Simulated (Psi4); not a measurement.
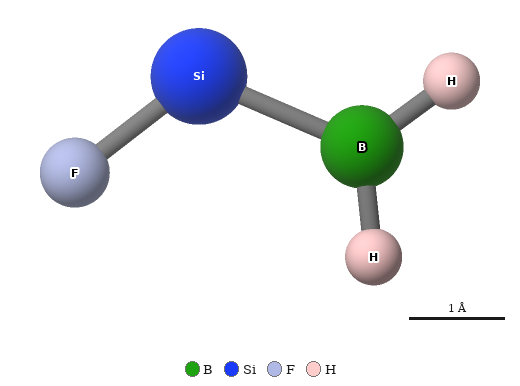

**Figure 1.** The structure as given in the input (ball-and-stick view, seen on its broad side).

# BSiH₂F: field calculation

BSiH₂F, multiplicity 3, SMILES B[Si]F, computed with MN15/6-311++G(3df,3pd), UKS, in an applied electric field (Psi4 1.11).

The geometry comes from this level: GFN2-xTB (4 decimals).

Input (job.py):
```python
import psi4
from rdkit import Chem

psi4.set_memory('1600 MB')
psi4.set_num_threads(1)
psi4.set_output_file('bfh2si.out', False)

rd = Chem.SDMolSupplier('bfh2si.sdf', removeHs=False, sanitize=False)[0]
xyz = rd.GetConformer().GetPositions()
atoms = '\n'.join(f'{a.GetSymbol()} {x:.4f} {y:.4f} {z:.4f}' for a, (x, y, z) in zip(rd.GetAtoms(), xyz))
mol = psi4.geometry('0 3\n' + atoms + '\nsymmetry c1\nno_reorient\nno_com')

psi4.set_options({
    'basis': '6-311++G(3df,3pd)',
    'reference': 'uks',
    'perturb_h': True,
    'perturb_with': 'dipole',
    'perturb_dipole': [0.0, 0.0, 0.02],
})

result = psi4.energy("mn15", molecule=mol)
print('E =', round(result, 9))
for k, v in sorted(psi4.core.scalar_variables().items()):
    print(f'{k:45s} {v:18.10f}')
```

File bfh2si.sdf:
```

     RDKit          3D

  5  4  0  0  0  0  0  0  0  0999 V2000
    0.2349    0.6857   -0.1241 B   0  0  0  0  0  0  0  0  0  0  0  0
   -0.8900   -0.8075   -0.2937 Si  0  0  0  0  0  2  0  0  0  0  0  0
   -0.5199   -2.1761    0.5589 F   0  0  0  0  0  0  0  0  0  0  0  0
   -0.0003    1.6671   -0.7177 H   0  0  0  0  0  0  0  0  0  0  0  0
    1.1753    0.6308    0.5765 H   0  0  0  0  0  0  0  0  0  0  0  0
  2  1  1  0
  3  2  1  0
  4  1  1  0
  5  1  1  0
M  RAD  1   2   3
M  END
$$$$
```

Run on 1 thread of Intel Xeon @ 2.50GHz (Skylake/Cascade Lake), 192 GiB of memory available, shared host.

Command:
```bash
python job.py
```

The program's output:
```
Psi4 1.11 release

   => Loading Basis Set <=

    Name: 6-311++G(3DF,3PD)
    Role: ORBITAL
    Keyword: BASIS

         ---------------------------------------------------------
                                   SCF
                              UKS Reference
                        1 Threads,   1525 MiB Core
         ---------------------------------------------------------

  ==> Geometry <==

    Molecular point group: c1
    Full point group: C1

    Geometry (in Angstrom), charge = 0, multiplicity = 3:

       Center              X                  Y                   Z               Mass
    ------------   -----------------  -----------------  -----------------  -----------------
         B            0.234900000000     0.685700000000    -0.124100000000    11.009305360000
         SI          -0.890000000000    -0.807500000000    -0.293700000000    27.976926534650
         F           -0.519900000000    -2.176100000000     0.558900000000    18.998403162730
         H           -0.000300000000     1.667100000000    -0.717700000000     1.007825032230
         H            1.175300000000     0.630800000000     0.576500000000     1.007825032230

  Running in c1 symmetry.

  Rotational constants: A =      0.92454  B =      0.12303  C =      0.10858 [cm^-1]
  Rotational constants: A =  27717.02960  B =   3688.37494  C =   3255.19812 [MHz]
  Nuclear repulsion =   80.837907843017959

  Charge       = 0
  Multiplicity = 3
  Electrons    = 30
  Nalpha       = 16
  Nbeta        = 14

  ==> Algorithm <==

  SCF Algorithm Type is DF.
  DIIS enabled.
  MOM disabled.
  Fractional occupation disabled.
  Guess Type is SAD.
  Energy threshold   = 1.00e-06
  Density threshold  = 1.00e-06
  Integral threshold = 1.00e-12

  ==> Primary Basis <==

  Basis Set: 6-311++G(3DF,3PD)
    Blend: 6-311++G(3DF,3PD)
    Number of shells: 59
    Number of basis functions: 161
    Number of Cartesian functions: 181
    Spherical Harmonics?: true
    Max angular momentum: 3

  ==> DFT Potential <==

   => LibXC <=

    Version 7.1.2

   => Composite Functional: MN15 <=

   MN15 Hybrid Meta-GGA Exchange-Correlation Functional

    Deriv               =              1
    GGA                 =           TRUE
    Meta                =           TRUE

    Exchange Hybrid     =           TRUE
    MP2 Hybrid          =          FALSE

   => Exchange Functionals <=

    1.0000   XC_HYB_MGGA_X_MN15

   => Exact (HF) Exchange <=

    0.4400               HF

   => Correlation Functionals <=

    1.0000   XC_MGGA_C_MN15

   => LibXC Density Thresholds  <==

    XC_MGGA_C_MN15:  1.00E-15
    XC_HYB_MGGA_X_MN15:  1.00E-15

   => Molecular Quadrature <=

    Radial Scheme          =       TREUTLER
    Pruning Scheme         =           NONE
    Nuclear Scheme         =       TREUTLER

    Blocking Scheme        =         OCTREE
    BS radius alpha        =              1
    Pruning alpha          =              1
    Radial Points          =             75
    Spherical Points       =            302
    Total Points           =         110074
    Total Blocks           =            876
    Max Points             =            256
    Max Functions          =            154
    Weights Tolerance      =       1.00E-15

   => Loading Basis Set <=

    Name: (6-311++G(3DF,3PD) AUX)
    Role: JKFIT
    Keyword: DF_BASIS_SCF

  ==> Integral Setup <==

  DFHelper Memory: AOs need 0.090 GiB; user supplied 0.145 GiB.
  SCF_SUBTYPE=INCORE selected. In-core MEM_DF algorithm will be used.
  Using in-core AOs.

  ==> MemDFJK: Density-Fitted J/K Matrices <==

    J tasked:                   Yes
    K tasked:                   Yes
    wK tasked:                   No
    Memory [MiB]:               148
    Algorithm:                 Core
    Schwarz Cutoff:           1E-12
    Mask sparsity (%):       3.9968
    Fitting Condition:        1E-10

   => Auxiliary Basis Set <=

  Basis Set: (6-311++G(3DF,3PD) AUX)
    Blend: AUG-CC-PVTZ-JKFIT
    Number of shells: 130
    Number of basis functions: 446
    Number of Cartesian functions: 552
    Spherical Harmonics?: true
    Max angular momentum: 4

  Cached 100.0% of DFT collocation blocks in 0.973 [GiB].

  Perturbing V by 0.020000 mu(z).
  Minimum eigenvalue in the overlap matrix is 2.5236409244E-04.
  Reciprocal condition number of the overlap matrix is 3.0735477816E-05.
    Using symmetric orthogonalization.

  ==> Pre-Iterations <==

  SCF Guess: Superposition of Atomic Densities via on-the-fly atomic UHF (no occupation information).

   -------------------------
    Irrep   Nso     Nmo
   -------------------------
     A        161     161
   -------------------------
    Total     161     161
   -------------------------

  ==> Iterations <==

                           Total Energy        Delta E     RMS |[F,P]|

   @DF-UKS iter SAD:  -414.39877813268305   -4.14399e+02   0.00000e+00
   @DF-UKS iter   1:  -414.94476678319234   -5.45989e-01   4.33571e-03 DIIS/ADIIS
   @DF-UKS iter   2:  -414.89697084804453    4.77959e-02   4.72849e-03 DIIS/ADIIS
   @DF-UKS iter   3:  -415.18439634161172   -2.87425e-01   8.60410e-04 DIIS/ADIIS
   @DF-UKS iter   4:  -415.18859029954984   -4.19396e-03   3.06349e-04 DIIS/ADIIS
   @DF-UKS iter   5:  -415.18952107509324   -9.30776e-04   1.21264e-04 DIIS/ADIIS
   @DF-UKS iter   6:  -415.18971748975594   -1.96415e-04   1.45720e-05 DIIS
   @DF-UKS iter   7:  -415.18972647103863   -8.98128e-06   6.65401e-06 DIIS
   @DF-UKS iter   8:  -415.18972889748903   -2.42645e-06   2.24328e-06 DIIS
   @DF-UKS iter   9:  -415.18972942315224   -5.25663e-07   8.41114e-07 DIIS
  Energy and wave function converged.

  ==> Post-Iterations <==

   Electrons on quadrature grid:
      Nalpha   =   16.0000270364 ; deviation = 2.704e-05
      Nbeta    =   14.0000242812 ; deviation = 2.428e-05
      Ntotal   =   30.0000513176 ; deviation = 5.132e-05

   @Spin Contamination Metric:   3.332313070E-03
   @S^2 Expected:                2.000000000E+00
   @S^2 Observed:                2.003332313E+00
   @S   Expected:                1.000000000E+00
   @S   Observed:                1.000000000E+00

    Orbital Energies [Eh]
    ---------------------

    Alpha Occupied:

       1A    -65.267236     2A    -24.277863     3A     -6.696041
       4A     -5.209813     5A     -3.730574     6A     -3.729441
       7A     -3.724920     8A     -1.235773     9A     -0.625693
      10A     -0.564323    11A     -0.519149    12A     -0.516169
      13A     -0.435634    14A     -0.396135    15A     -0.277381
      16A     -0.255429

    Alpha Virtual:

      17A     -0.035675    18A     -0.016174    19A      0.012333
      20A      0.034243    21A      0.049177    22A      0.076712
      23A      0.096563    24A      0.111884    25A      0.124071
      26A      0.136979    27A      0.151026    28A      0.159995
      29A      0.175772    30A      0.184361    31A      0.203039
      32A      0.206908    33A      0.228079    34A      0.251982
      35A      0.259485    36A      0.271676    37A      0.295388
      38A      0.305136    39A      0.311272    40A      0.318779
      41A      0.319872    42A      0.343390    43A      0.365078
      44A      0.389790    45A      0.396619    46A      0.444087
      47A      0.474696    48A      0.490377    49A      0.501829
      50A      0.538331    51A      0.547784    52A      0.579155
      53A      0.584592    54A      0.599994    55A      0.610781
      56A      0.621959    57A      0.687632    58A      0.712378
      59A      0.716323    60A      0.756268    61A      0.761415
      62A      0.770872    63A      0.804652    64A      0.867900
      65A      0.879476    66A      0.914859    67A      0.966154
      68A      0.973089    69A      0.988105    70A      0.991502
      71A      1.094031    72A      1.124592    73A      1.145446
      74A      1.154873    75A      1.207315    76A      1.268646
      77A      1.276968    78A      1.289317    79A      1.326393
      80A      1.353416    81A      1.365317    82A      1.389349
      83A      1.392565    84A      1.514468    85A      1.541306
      86A      1.562222    87A      1.634906    88A      1.721755
      89A      1.745684    90A      1.746949    91A      1.787799
      92A      1.825454    93A      1.836421    94A      1.862808
      95A      1.934552    96A      1.974024    97A      2.074363
      98A      2.257649    99A      2.310054   100A      2.324451
     101A      2.398896   102A      2.432524   103A      2.456590
     104A      2.534136   105A      2.726190   106A      2.794809
     107A      3.157931   108A      3.181591   109A      3.245090
     110A      3.466679   111A      3.469605   112A      3.510437
     113A      3.578245   114A      3.602801   115A      3.633801
     116A      3.734089   117A      3.781043   118A      3.869368
     119A      3.894547   120A      3.907502   121A      4.066939
     122A      4.194185   123A      4.429372   124A      4.509467
     125A      4.537894   126A      4.539539   127A      4.574241
     128A      4.637482   129A      4.651016   130A      4.728688
     131A      4.802952   132A      5.331060   133A      5.506740
     134A      5.955342   135A      6.147948   136A      6.212280
     137A      6.416067   138A      6.504104   139A      6.504549
     140A      6.521340   141A      6.542218   142A      6.665253
     143A      6.729362   144A      7.007184   145A      8.145418
     146A      8.219665   147A      8.268983   148A      8.394864
     149A      8.896116   150A      9.043320   151A     10.827985
     152A     11.132383   153A     11.495986   154A     15.365207
     155A     18.615024   156A     18.623207   157A     18.700591
     158A     18.721376   159A     18.775653   160A     63.578135
     161A    136.067802

    Beta Occupied:

       1A    -65.263158     2A    -24.275363     3A     -6.692901
       4A     -5.205977     5A     -3.725839     6A     -3.724667
       7A     -3.720389     8A     -1.231305     9A     -0.600564
      10A     -0.542727    11A     -0.509358    12A     -0.506593
      13A     -0.403087    14A     -0.386178

    Beta Virtual:

      15A     -0.103963    16A     -0.094540    17A      0.006223
      18A      0.016900    19A      0.042673    20A      0.051413
      21A      0.063835    22A      0.081319    23A      0.122597
      24A      0.128062    25A      0.135211    26A      0.156264
      27A      0.157755    28A      0.185780    29A      0.198499
      30A      0.203839    31A      0.212709    32A      0.226636
      33A      0.261158    34A      0.263826    35A      0.283534
      36A      0.286782    37A      0.307754    38A      0.318622
      39A      0.339626    40A      0.345287    41A      0.357438
      42A      0.366912    43A      0.381260    44A      0.405865
      45A      0.427101    46A      0.457000    47A      0.494514
      48A      0.513006    49A      0.523415    50A      0.552833
      51A      0.570179    52A      0.588206    53A      0.592004
      54A      0.609646    55A      0.623750    56A      0.639344
      57A      0.723686    58A      0.730731    59A      0.763896
      60A      0.771425    61A      0.828154    62A      0.845286
      63A      0.860639    64A      0.907496    65A      0.951478
      66A      0.954269    67A      0.995145    68A      1.051477
      69A      1.052316    70A      1.082982    71A      1.164515
      72A      1.184210    73A      1.198441    74A      1.245670
      75A      1.266027    76A      1.326946    77A      1.330785
      78A      1.344869    79A      1.359511    80A      1.384839
      81A      1.391747    82A      1.416885    83A      1.462436
      84A      1.536505    85A      1.578807    86A      1.643519
      87A      1.670778    88A      1.749926    89A      1.760942
      90A      1.779512    91A      1.848408    92A      1.884235
      93A      1.901653    94A      1.925024    95A      1.967848
      96A      2.036602    97A      2.146718    98A      2.248479
      99A      2.307896   100A      2.378645   101A      2.418437
     102A      2.424937   103A      2.453802   104A      2.527550
     105A      2.721337   106A      2.770673   107A      3.157295
     108A      3.185559   109A      3.242626   110A      3.471670
     111A      3.480312   112A      3.589258   113A      3.589659
     114A      3.613981   115A      3.676121   116A      3.725997
     117A      3.782530   118A      3.865184   119A      3.913303
     120A      3.923208   121A      4.058266   122A      4.202022
     123A      4.391119   124A      4.513321   125A      4.540475
     126A      4.585094   127A      4.627578   128A      4.656778
     129A      4.671836   130A      4.733894   131A      4.821702
     132A      5.227605   133A      5.406786   134A      5.968196
     135A      6.154931   136A      6.220259   137A      6.419076
     138A      6.504401   139A      6.504921   140A      6.521227
     141A      6.541308   142A      6.667863   143A      6.732411
     144A      7.004945   145A      8.132792   146A      8.211149
     147A      8.232237   148A      8.363588   149A      8.774218
     150A      8.932055   151A     10.858242   152A     11.159406
     153A     11.497146   154A     15.381297   155A     18.634677
     156A     18.643453   157A     18.712188   158A     18.733663
     159A     18.784063   160A     63.587594   161A    136.080979

    Final Occupation by Irrep:
              A
    DOCC [    14 ]
    SOCC [     2 ]
    NA   [    16 ]
    NB   [    14 ]

  @DF-UKS Final Energy:  -415.18972942315224

   => Energetics <=

    Nuclear Repulsion Energy =             80.8379078430179590
    One-Electron Energy =                -735.3003057865810206
    Two-Electron Energy =                 259.8691247541997313
    DFT Exchange-Correlation Energy =     -20.5964562337889809
    Empirical Dispersion Energy =           0.0000000000000000
    VV10 Nonlocal Energy =                  0.0000000000000000
    Total Energy =                       -415.1897294231522437

  UHF NO Occupations:
  HONO-2 :   14  A 1.9994052
  HONO-1 :   15  A 1.0000000
  HONO-0 :   16  A 1.0000000
  LUNO+0 :   17  A 0.0005948
  LUNO+1 :   18  A 0.0004476
  LUNO+2 :   19  A 0.0003717
  LUNO+3 :   20  A 0.0001021

Computation Completed

Properties will be evaluated at   0.000000,   0.000000,   0.000000 [a0]

Properties computed using the SCF density matrix

 Multipole Moments:

 ------------------------------------------------------------------------------------
     Multipole            Electronic (a.u.)      Nuclear  (a.u.)        Total (a.u.)
 ------------------------------------------------------------------------------------

 L = 1.  Multiply by 2.5417464519 to convert [e a0] to [Debye]
 Dipole X            :         27.5483218          -27.9482935           -0.3999717
 Dipole Y            :         47.6199317          -47.5521234            0.0678083
 Dipole Z            :         -1.4310326            0.2959311           -1.1351015
 Magnitude           :                                                    1.2054173

 ------------------------------------------------------------------------------------

	total time  =         26 seconds =       0.43 minutes
```

Standard output:
```
E = -415.189729423
CURRENT ENERGY                                   -415.1897294232
CURRENT REFERENCE ENERGY                         -415.1897294232
DD SOLVATION ENERGY                                 0.0000000000
DFT FUNCTIONAL TOTAL ENERGY                      -415.1897294232
DFT TOTAL ENERGY                                 -415.1897294232
DFT VV10 ENERGY                                     0.0000000000
DFT XC ENERGY                                     -20.5964562338
GRID ELECTRONS ALPHA                               16.0000270364
GRID ELECTRONS BETA                                14.0000242812
GRID ELECTRONS TOTAL                               30.0000513176
NUCLEAR REPULSION ENERGY                           80.8379078430
ONE-ELECTRON ENERGY                              -735.3003057866
PCM POLARIZATION ENERGY                             0.0000000000
PE ENERGY                                           0.0000000000
SCF ITERATION ENERGY                             -415.1897294232
SCF ITERATIONS                                      9.0000000000
SCF TOTAL ENERGY                                 -415.1897294232
TWO-ELECTRON ENERGY                               259.8691247542
XC GRID RADIAL POINTS                              75.0000000000
XC GRID SPHERICAL POINTS                          302.0000000000
XC GRID TOTAL POINTS                           110074.0000000000
```

Summary:

| quantity | value |
| --- | --- |
| outcome | converged |
| total energy | −415.189729 hartree |
| basis functions | 161 |
| ⟨S²⟩ | 2.003 |
| dipole moment | 3.06 D |
| wall time | 28 s |
| peak memory | 1.3 GiB |
